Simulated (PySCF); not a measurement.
# Geometry relaxation, with input and output: Si₃H₆

The run: geometry relaxation of Si₃H₆. Method and program: RKS PBE0-D4/def2-TZVP, density fitting (PySCF 2.14.0).

The geometry is a transition state displaced along its imaginary mode. The reaction was set up to form H1–Si3 and to break H1–Si2 (atoms counted from 1 in the order of the input); sticks are drawn by distance alone.

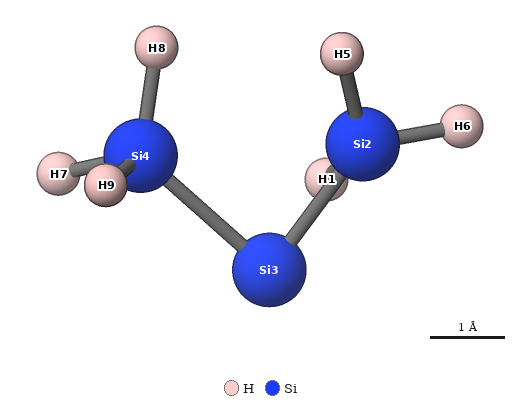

**Figure 1.** The structure as given in the input (ball-and-stick view, seen at a tilt; atoms are numbered from 1 in the order of the input). Bond lengths as drawn: H–Si 1.46 to 1.69 Å and Si–Si 2.20 to 2.40 Å.

### Key numbers

| quantity | value |
| --- | --- |
| outcome | converged |
| total energy | −23719.3536 eV |
| largest force (length of the vector) at the end | 0.003 eV/Å |
| hardware | 4 threads of Oxide Virtual Turin-like, 27 GiB of memory available, shared host |
| wall time | 2.4 min (CPU time 8 min) |
| peak memory | 1.4 GiB |

### The input
```python
import json, numpy as np
from pyscf import gto, scf, dft, mp, cc
EV, BOHR = 27.211386245988, 0.529177210903
mol = gto.M(atom="""
H -0.926311 -1.291133 -0.863697
Si -1.115055 -0.837792 0.754855
Si -1.313139 0.429374 -1.034878
Si 0.967199 0.963239 -0.514638
H -0.160654 -0.737125 1.964568
H -1.868781 -2.055706 1.017843
H 1.708004 1.120567 -1.807208
H 1.817461 0.098257 0.349847
H 0.891375 2.310319 0.133309
""", basis="def2-tzvp", charge=0, spin=0, max_memory=7225, verbose=0)
def mean_field(mol, dm=None):
    mf = dft.RKS(mol, xc="pbe0").density_fit()
    mf.conv_tol = 1e-9; mf.grids.level = 4
    mf.kernel(dm0=dm)
    if not mf.converged: mf = mf.newton().run(mf.mo_coeff, mf.mo_occ)
    assert mf.converged
    return mf
def d4(mol):
    from pyscf.dispersion.dftd4 import DFTD4Dispersion
    real = gto.M(atom=[(mol.atom_pure_symbol(i), mol.atom_coord(i)) for i in range(9)], unit='B', charge=mol.charge, spin=None, basis='def2-svp', verbose=0)
    r = DFTD4Dispersion(real, xc="pbe0", atm=True).get_dispersion(grad=True); return r["energy"], r["gradient"]
def energy_and_gradient(mol, dm=None):
    mf = mean_field(mol, dm); e, g = d4(mol)
    return mf, (mf.e_tot + e) * EV, (mf.nuc_grad_method().kernel()[:9] + g) * EV / BOHR
out = {}
# rational-function steps on a BFGS-updated Hessian; the first Hessian (eV/A^2) comes from GFN2-xTB
H = np.load("h0.npy"); x = mol.atom_coords(unit="A").ravel(); dm = old = None; trust = 0.2; steps = []
for it in range(90):
    mol.set_geom_(x.reshape(-1, 3), unit="A"); mf, e, g = energy_and_gradient(mol, dm); g = g.ravel(); dm = mf.make_rdm1()
    print(f"relax step {it + 1}: E = {e:.6f} eV, largest force component {abs(g).max():.4f} eV/A", flush=True); steps.append([e, x.reshape(-1, 3).tolist(), (-g).reshape(-1, 3).tolist()])
    if abs(g).max() < 0.008: out['converged'] = True; break
    if old is not None:
        s, z = x - old[0], g - old[1]
        if s @ z > 1e-8: H = H + np.outer(z, z) / (s @ z) - np.outer(H @ s, H @ s) / (s @ H @ s)
        trust = max(0.03, trust / 2) if e > old[2] + 1e-4 else min(0.35, trust * 1.3)
    w, V = np.linalg.eigh(H); w = np.maximum(abs(w), 0.08); f = V.T @ g; M = np.diag(np.append(w, 0.0)); M[-1, :-1] = M[:-1, -1] = f
    dx = V @ (-f / (w - np.linalg.eigvalsh(M)[0])); big = np.linalg.norm(dx.reshape(-1, 3), axis=1).max(); dx *= min(1, trust / big)
    old = (x, g, e); x = x + dx
out.update(energy=e, forces=steps[-1][2], positions=steps[-1][1], steps=steps)
out['s2'] = mf.spin_square()[0]; out['nelec'] = mol.nelec
print(f"Total energy {out['energy']:.6f} eV, <S^2> {out['s2']:.4f}")
json.dump(out, open("out.json", "w"), default=float)
```

Launch command:
```bash
OMP_NUM_THREADS=4 python run.py
```

### The program's output
```
relax step 1: E = -23719.076325 eV, largest force component 0.8746 eV/A
relax step 2: E = -23719.173562 eV, largest force component 0.6777 eV/A
relax step 3: E = -23719.263776 eV, largest force component 0.3641 eV/A
relax step 4: E = -23719.305836 eV, largest force component 0.4954 eV/A
relax step 5: E = -23719.335280 eV, largest force component 0.2682 eV/A
relax step 6: E = -23719.316504 eV, largest force component 0.6295 eV/A
relax step 7: E = -23719.345416 eV, largest force component 0.2795 eV/A
relax step 8: E = -23719.338225 eV, largest force component 0.4126 eV/A
relax step 9: E = -23719.352462 eV, largest force component 0.0442 eV/A
relax step 10: E = -23719.352913 eV, largest force component 0.0186 eV/A
relax step 11: E = -23719.353327 eV, largest force component 0.0165 eV/A
relax step 12: E = -23719.353237 eV, largest force component 0.0734 eV/A
relax step 13: E = -23719.353497 eV, largest force component 0.0248 eV/A
relax step 14: E = -23719.353520 eV, largest force component 0.0112 eV/A
relax step 15: E = -23719.353556 eV, largest force component 0.0026 eV/A
```

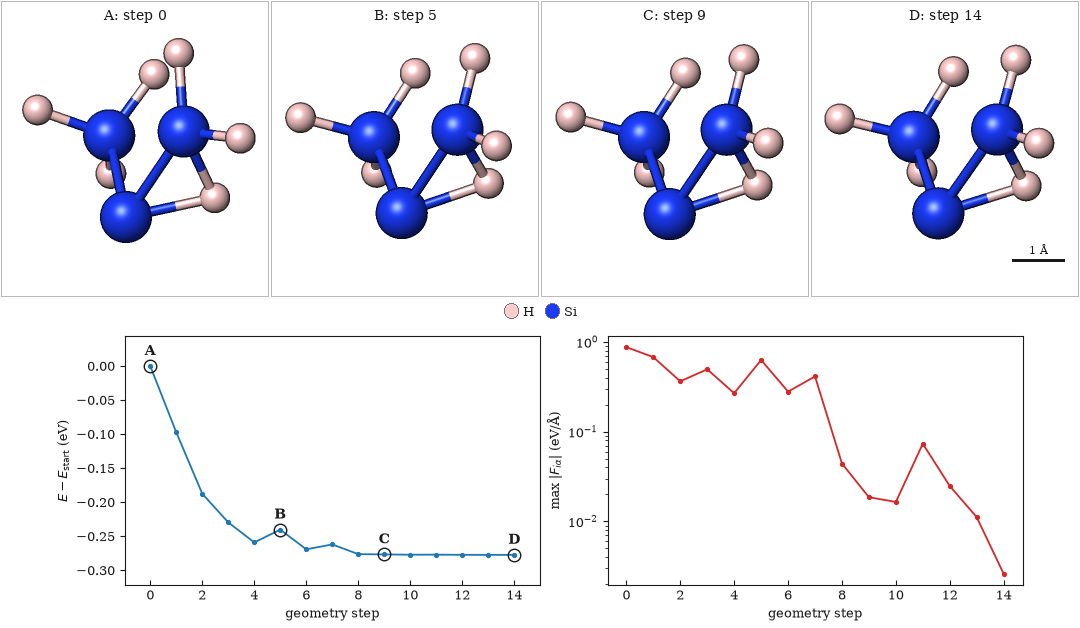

**Figure 2.** Frames of the relaxation (ball-and-stick view, seen at a tilt) above the curves, on which the letters mark them (the first geometry is step 0 here and step 1 in the log).

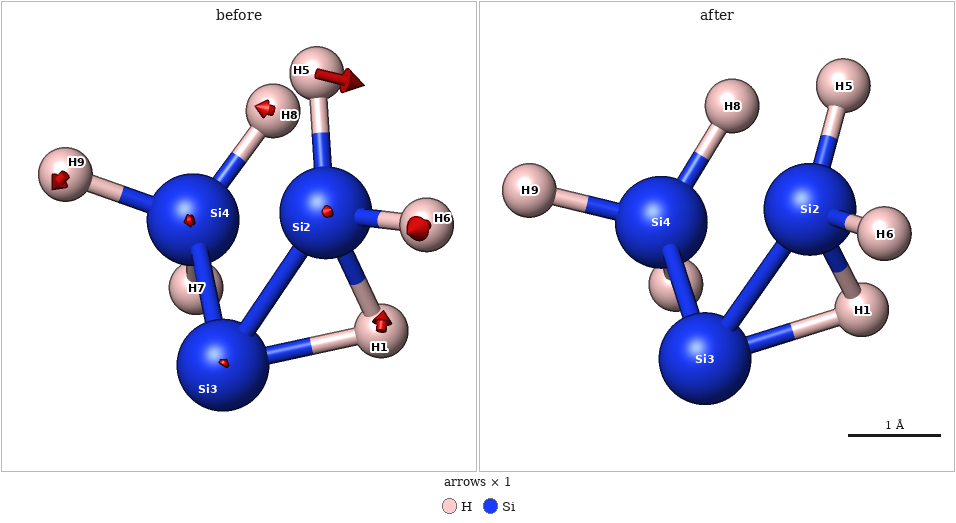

**Figure 3.** Before (left) and after (right) the relaxation, at one scale (ball-and-stick view, seen at a tilt). The red arrows give the displacements, at true length. After 14 geometry steps the energy has fallen by 0.277 eV. The largest force component goes from 0.87 to 0.0026 eV/Å. The largest move after the best rigid fit is that of H5, 0.58 Å. Largest moves by element: H 0.58 Å, Si 0.12 Å. Distances before and after: H1–Si2 1.691 → 1.636 Å, Si2–H5 1.544 → 1.491 Å, Si2–H6 1.456 → 1.490 Å, Si2–Si3 2.202 → 2.228 Å. Among the angles that change: H1–Si2–H5 134.3° → 107.6°, H1–Si2–H6 90.4° → 103.1°, Si2–Si3–Si4 82.3° → 88.7°. (Atoms are counted from 1 in the order of the input.)

```
Total energy -23719.353556 eV, <S^2> 0.0000
```

### Trajectory as extended XYZ (Å, eV, eV/Å), 15 frames, from step=1 to step=15
```
9
Properties=species:S:1:pos:R:3:forces:R:3 step=1 energy=-23719.07633
H    -0.9263   -1.2911   -0.8637    0.2593   0.4426  -0.1630
Si   -1.1151   -0.8378    0.7549    0.4234   0.4876   0.8746
Si   -1.3131    0.4294   -1.0349    0.1493  -0.5147  -0.0490
Si    0.9672    0.9632   -0.5146   -0.0207   0.3507  -0.1828
H    -0.1607   -0.7371    1.9646   -0.1730  -0.1671  -0.7339
H    -1.8688   -2.0557    1.0178   -0.5557  -0.4367   0.1487
H     1.7080    1.1206   -1.8072   -0.0518  -0.0151   0.1139
H     1.8175    0.0983    0.3498   -0.0830  -0.0738   0.0301
H     0.8914    2.3103    0.1333    0.0522  -0.0736  -0.0386
9
Properties=species:S:1:pos:R:3:forces:R:3 step=2 energy=-23719.17356
H    -0.7417   -1.2151   -0.8515    0.0460  -0.5072   0.3654
Si   -1.1362   -0.7951    0.8718   -0.2419  -0.1780  -0.6374
Si   -1.2906    0.2755   -1.0593    0.1509   0.6777  -0.0127
Si    0.9403    0.9996   -0.5379   -0.0546   0.1180  -0.1483
H    -0.1225   -0.8502    1.9521    0.1627  -0.0643   0.1460
H    -2.0174   -1.9853    1.0044   -0.0439  -0.0941   0.2737
H     1.6751    1.1579   -1.8272    0.0406   0.0293   0.0386
H     1.7740    0.0873    0.3040   -0.0500   0.0154   0.0011
H     0.9190    2.3254    0.1437   -0.0098   0.0032  -0.0264
9
Properties=species:S:1:pos:R:3:forces:R:3 step=3 energy=-23719.26378
H    -0.8437   -1.2966   -0.8247    0.1859  -0.0968   0.3039
Si   -1.1521   -0.8501    0.8411    0.1008  -0.1802   0.0418
Si   -1.2292    0.3172   -1.0406   -0.3641   0.1654  -0.1518
Si    0.9718    1.0331   -0.5637    0.1656  -0.1242   0.1259
H    -0.0496   -0.9465    1.8685   -0.1397  -0.0924  -0.2179
H    -2.0998   -1.9773    1.1325    0.0419   0.1886  -0.0286
H     1.7397    1.1945   -1.8261    0.0361   0.0130  -0.0623
H     1.7837    0.1552    0.3334    0.0003   0.0554  -0.0239
H     0.8791    2.3704    0.0794   -0.0268   0.0712   0.0128
9
Properties=species:S:1:pos:R:3:forces:R:3 step=4 energy=-23719.30584
H    -0.6394   -1.4080   -0.6710   -0.0170   0.1775   0.0232
Si   -1.1268   -0.8592    0.7951   -0.2209  -0.4954   0.4732
Si   -1.2561    0.2764   -1.1191    0.2614  -0.1865   0.1676
Si    0.9501    1.0527   -0.5886   -0.0414   0.0488  -0.0556
H    -0.0699   -0.9905    1.8779   -0.1516   0.0869  -0.4568
H    -2.1625   -1.9065    1.1522    0.1951   0.3287  -0.1241
H     1.7392    1.2612   -1.8367    0.0069   0.0236   0.0246
H     1.7785    0.1965    0.3108   -0.0484  -0.0045  -0.0095
H     0.7868    2.3770    0.0792    0.0159   0.0208  -0.0426
9
Properties=species:S:1:pos:R:3:forces:R:3 step=5 energy=-23719.33528
H    -0.5984   -1.4041   -0.6440    0.0088   0.0366  -0.1046
Si   -1.1483   -0.9376    0.8008   -0.1349   0.0834   0.0326
Si   -1.2519    0.2726   -1.0685    0.0637  -0.1193  -0.0281
Si    0.9393    1.0954   -0.5809   -0.0155  -0.0080   0.1118
H    -0.0627   -1.0263    1.7954    0.2682  -0.0406   0.1327
H    -2.1339   -1.9920    1.1575   -0.1176   0.0191  -0.0684
H     1.7533    1.2074   -1.8261   -0.0360   0.0104   0.0153
H     1.7510    0.3084    0.4017   -0.0708   0.0747  -0.0525
H     0.7516    2.4761   -0.0362    0.0341  -0.0562  -0.0388
9
Properties=species:S:1:pos:R:3:forces:R:3 step=6 energy=-23719.31650
H    -0.6805   -1.3862   -0.6437    0.0616  -0.0920  -0.0926
Si   -1.1431   -0.9569    0.8500    0.3043  -0.0762   0.3746
Si   -1.2258    0.2786   -1.0029   -0.2347   0.0613  -0.0671
Si    0.9526    1.1034   -0.5856    0.0700   0.0547   0.0219
H     0.0796   -1.1982    1.7417   -0.6295  -0.0187  -0.2832
H    -2.2711   -1.9135    1.1632    0.3928   0.1697   0.0032
H     1.7244    1.2591   -1.8493    0.0130  -0.0401  -0.0315
H     1.7955    0.3312    0.3666    0.0484  -0.0194   0.0559
H     0.7685    2.4821   -0.0404   -0.0260  -0.0392   0.0189
9
Properties=species:S:1:pos:R:3:forces:R:3 step=7 energy=-23719.34542
H    -0.6007   -1.4176   -0.6847   -0.0738   0.1390   0.2129
Si   -1.1363   -0.9496    0.8252    0.1181   0.0435  -0.2795
Si   -1.2299    0.2285   -1.0638    0.0190  -0.0110  -0.0042
Si    0.9296    1.1149   -0.5661   -0.0089  -0.0267  -0.0258
H    -0.0176   -1.1012    1.7958    0.0265  -0.0461   0.0277
H    -2.1644   -1.9761    1.1257   -0.0614  -0.0830   0.0527
H     1.7290    1.2503   -1.8170    0.0136  -0.0075   0.0067
H     1.7610    0.3575    0.4139   -0.0038   0.0043   0.0110
H     0.7291    2.4927   -0.0294   -0.0293  -0.0126  -0.0017
9
Properties=species:S:1:pos:R:3:forces:R:3 step=8 energy=-23719.33822
H    -0.6467   -1.3625   -0.6638    0.1621  -0.1523  -0.3696
Si   -1.1111   -0.9539    0.7980   -0.2607   0.0913   0.4126
Si   -1.2666    0.2994   -1.0349    0.0403  -0.0104   0.0134
Si    0.9291    1.1049   -0.5666    0.0177  -0.0288   0.0470
H     0.0037   -1.1340    1.7625    0.1392  -0.0022  -0.0116
H    -2.1309   -1.9893    1.1274   -0.0463   0.0345  -0.0426
H     1.7407    1.2036   -1.8140   -0.0190   0.0211   0.0128
H     1.7473    0.3446    0.4284   -0.0577   0.0299  -0.0396
H     0.7343    2.4861   -0.0374    0.0243   0.0169  -0.0223
9
Properties=species:S:1:pos:R:3:forces:R:3 step=9 energy=-23719.35246
H    -0.6190   -1.3812   -0.6865   -0.0122   0.0105   0.0255
Si   -1.1304   -0.9553    0.8109    0.0442   0.0032   0.0237
Si   -1.2415    0.2707   -1.0445   -0.0089  -0.0086  -0.0228
Si    0.9323    1.1125   -0.5598    0.0361   0.0087   0.0420
H     0.0031   -1.1502    1.7630   -0.0195  -0.0109  -0.0340
H    -2.1683   -1.9785    1.1196   -0.0030   0.0005  -0.0048
H     1.7517    1.2124   -1.8026   -0.0150   0.0032   0.0225
H     1.7450    0.3662    0.4490   -0.0340   0.0321  -0.0295
H     0.7269    2.5022   -0.0494    0.0123  -0.0389  -0.0225
9
Properties=species:S:1:pos:R:3:forces:R:3 step=10 energy=-23719.35291
H    -0.6224   -1.3877   -0.6849    0.0069   0.0075   0.0010
Si   -1.1248   -0.9576    0.8110   -0.0051   0.0024   0.0018
Si   -1.2410    0.2628   -1.0490    0.0023   0.0123   0.0019
Si    0.9294    1.1164   -0.5573   -0.0146  -0.0186  -0.0119
H     0.0141   -1.1598    1.7518    0.0001  -0.0084  -0.0026
H    -2.1660   -1.9774    1.1216    0.0061   0.0003   0.0027
H     1.7484    1.2270   -1.7968    0.0110  -0.0032  -0.0103
H     1.7413    0.3732    0.4485    0.0048  -0.0052   0.0140
H     0.7208    2.5014   -0.0456   -0.0114   0.0129   0.0034
9
Properties=species:S:1:pos:R:3:forces:R:3 step=11 energy=-23719.35333
H    -0.6220   -1.3800   -0.6907    0.0034  -0.0015  -0.0115
Si   -1.1229   -0.9631    0.8076   -0.0092   0.0014   0.0134
Si   -1.2437    0.2720   -1.0426    0.0042   0.0086   0.0017
Si    0.9282    1.1189   -0.5518    0.0129  -0.0017   0.0058
H     0.0198   -1.1778    1.7409   -0.0025  -0.0029  -0.0003
H    -2.1659   -1.9827    1.1136    0.0086  -0.0002   0.0009
H     1.7577    1.2049   -1.7879   -0.0033  -0.0017   0.0110
H     1.7311    0.3906    0.4752   -0.0148   0.0144  -0.0147
H     0.7175    2.5148   -0.0654    0.0007  -0.0165  -0.0064
9
Properties=species:S:1:pos:R:3:forces:R:3 step=12 energy=-23719.35324
H    -0.6280   -1.3573   -0.7026   -0.0093  -0.0084  -0.0092
Si   -1.1222   -0.9669    0.8061    0.0734   0.0084   0.0389
Si   -1.2541    0.2967   -1.0235   -0.0085  -0.0058  -0.0149
Si    0.9264    1.1203   -0.5454    0.0115  -0.0007  -0.0137
H     0.0282   -1.2002    1.7304   -0.0386   0.0120  -0.0344
H    -2.1574   -1.9942    1.1004   -0.0330  -0.0244   0.0078
H     1.7577    1.1853   -1.7817   -0.0094  -0.0017   0.0075
H     1.7187    0.3927    0.4870    0.0109  -0.0030   0.0106
H     0.7306    2.5203   -0.0721    0.0030   0.0237   0.0075
9
Properties=species:S:1:pos:R:3:forces:R:3 step=13 energy=-23719.35350
H    -0.6325   -1.3621   -0.7062    0.0003  -0.0100   0.0041
Si   -1.1216   -0.9673    0.8048   -0.0248  -0.0029  -0.0048
Si   -1.2493    0.2927   -1.0279   -0.0086   0.0006  -0.0056
Si    0.9294    1.1194   -0.5438    0.0130   0.0095   0.0028
H     0.0245   -1.1984    1.7287    0.0117  -0.0043   0.0052
H    -2.1638   -1.9912    1.1020    0.0108   0.0069  -0.0027
H     1.7658    1.1768   -1.7770   -0.0061   0.0001   0.0090
H     1.7197    0.4021    0.4992   -0.0027   0.0055  -0.0058
H     0.7276    2.5241   -0.0814    0.0065  -0.0055  -0.0023
9
Properties=species:S:1:pos:R:3:forces:R:3 step=14 energy=-23719.35352
H    -0.6292   -1.3698   -0.7023    0.0005   0.0008  -0.0033
Si   -1.1203   -0.9705    0.8057    0.0112   0.0018   0.0080
Si   -1.2510    0.2853   -1.0299    0.0106   0.0095   0.0010
Si    0.9264    1.1235   -0.5451   -0.0099   0.0008   0.0084
H     0.0295   -1.1986    1.7274   -0.0045   0.0022  -0.0008
H    -2.1585   -1.9953    1.1068   -0.0065  -0.0079   0.0009
H     1.7591    1.1858   -1.7793    0.0048  -0.0001  -0.0042
H     1.7220    0.4082    0.4954   -0.0061   0.0039  -0.0065
H     0.7218    2.5273   -0.0805    0.0000  -0.0111  -0.0036
9
Properties=species:S:1:pos:R:3:forces:R:3 step=15 energy=-23719.35356
H    -0.6309   -1.3654   -0.7040   -0.0011  -0.0007  -0.0007
Si   -1.1212   -0.9697    0.8055    0.0000  -0.0006   0.0019
Si   -1.2512    0.2907   -1.0272   -0.0005   0.0012  -0.0014
Si    0.9274    1.1223   -0.5443    0.0026  -0.0016  -0.0012
H     0.0275   -1.2005    1.7274    0.0002   0.0003   0.0004
H    -2.1608   -1.9946    1.1038    0.0002  -0.0008  -0.0004
H     1.7611    1.1810   -1.7786   -0.0008  -0.0002   0.0010
H     1.7204    0.4054    0.4963    0.0001   0.0002   0.0001
H     0.7272    2.5263   -0.0809   -0.0005   0.0021   0.0003
```
